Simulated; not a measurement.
## Electronic structure of ClH$_{3}$Si···PH$_{3}$ in real space

Input

```
crystal:
  periodic: [false, false, false]
  atoms:
    - { symbol: Si, position_ang: [-0.127458, 0.058907, -0.054399] }
    - { symbol: H, position_ang: [-0.308067, -0.074179, 1.397784] }
    - { symbol: H, position_ang: [1.293471, -0.060204, -0.461916] }
    - { symbol: H, position_ang: [-0.622851, 1.402204, -0.491164] }
    - { symbol: Cl, position_ang: [-1.315173, -1.33311, -1.077472] }
    - { symbol: P, position_ang: [1.348775, -2.674076, 1.350834] }
    - { symbol: H, position_ang: [0.096681, -2.967812, 0.726369] }
    - { symbol: H, position_ang: [1.916389, -2.128406, 0.157341] }
    - { symbol: H, position_ang: [0.911434, -1.415123, 1.850921] }
basis:
  gaussian: { orbitals: "6-31G*" }
hamiltonian:
  xc: blyp
  dispersion: d4
relax:
  f_tol: 0.03
  max_steps: 50
output:
  orbitals: {}
```

Run with:

```sh
dft run input.yaml --threads 2 --pin off --max-ram 3072MiB --backend cpu --events-out ev --progress --plain --runs-dir out
```

The fields are those of the run's last geometry, not of the input's.

Theory: RKS BLYP-D4/6-31G* in the program.

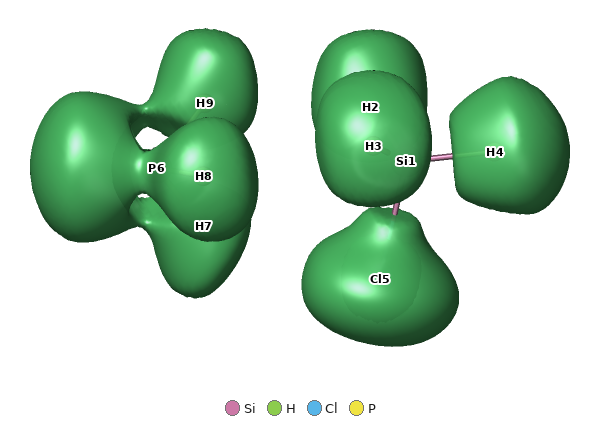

Figure 1. Isosurface of the electron localisation function at 0.75 (green), seen at a tilt. Core shells and regions of very low density are left out.

Identify the bonds, lone pairs and shells in this picture.

The surface consists of three regions around hydrogen nuclei, one region on Cl in which the atom's valence shell and bonds are merged and one joined region spread over several atoms (H, P), in which their bonds and any lone pairs are merged.


Si1···P6 (4.21 Å): the ELF dips to about 0 between them (a non-bonded, intermolecular contact). Si–Cl (2.10 Å): the ELF peaks at about 0.90 between the atoms (a polar covalent bond).

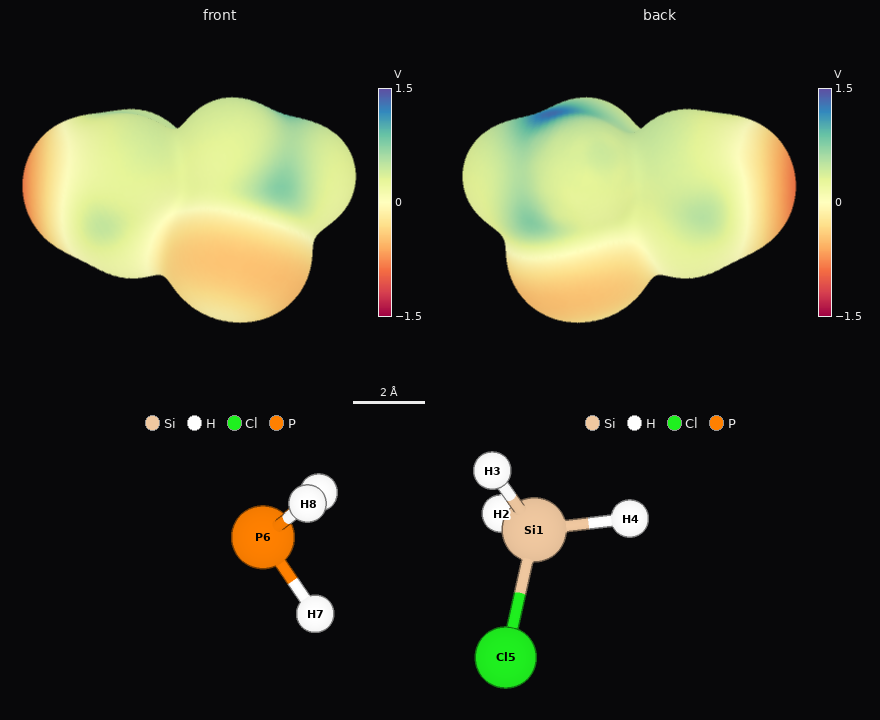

Figure 2. The electrostatic potential painted on the density surface at 0.001 e/bohr³, seen from the front and from behind; red is negative and blue positive. The bare structure is drawn below in the same view.

Describe the electrostatic potential map.

The most negative region (about −0.8 V, or −18 kcal/mol for a unit charge) lies over P6, the most positive (about +1.3 V, or +30 kcal/mol for a unit charge) over Si1.

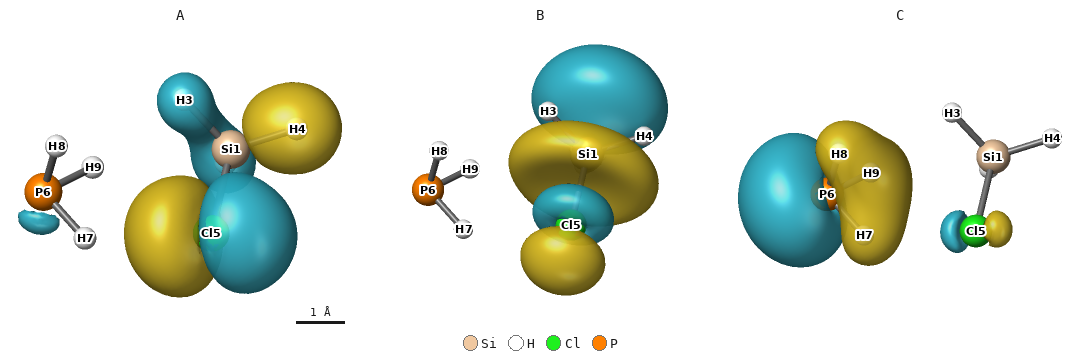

Figure 3. Three frontier orbitals at ±0.08 Å⁻³ᐟ² (yellow and cyan are the two phases), in no order.

Which picture is the HOMO−1, the HOMO and the LUMO?

A is the HOMO−1 (−7.39 eV). It lies mainly on Cl5 (about 75 %), Si1 (about 10 %) and H4 (about 10 %); largely a lone pair of Cl5. C is the HOMO (−6.44 eV). By Hirshfeld shares it lies mainly on P6 (about 80 %); largely a lone pair of P6. B is the LUMO (−0.99 eV). By Hirshfeld shares it lies mainly on Si1 (about 55 %) and Cl5 (about 25 %).

What is the HOMO–LUMO gap?

5.45 eV between the orbital energies.

A run of the BLYP-D4/6-31G* relaxation behind this (9 atoms in its input) took 9.5 s of wall time on 2 threads of Arm Neoverse V2, with a peak memory of 0.13 GiB. The host was shared with other jobs. The program was a development build.
